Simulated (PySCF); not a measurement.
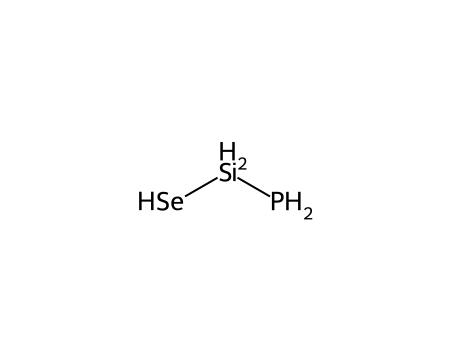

(Drawn from a calculation with PySCF.)

2D structure.

> Transcribe the drawing into SMILES.

P[SiH2][SeH]

> Give the formula, hydrogens included.

H5PSeSi.

> An optimisation with PBE0-D3(BJ)/def2-SVP gave a structure of which point group?

C1.

Time and hardware: the PBE0-D3(BJ)/def2-SVP geometry optimisation behind this needed 26 s on one thread of Intel Xeon at 2.6 GHz. Shared host.
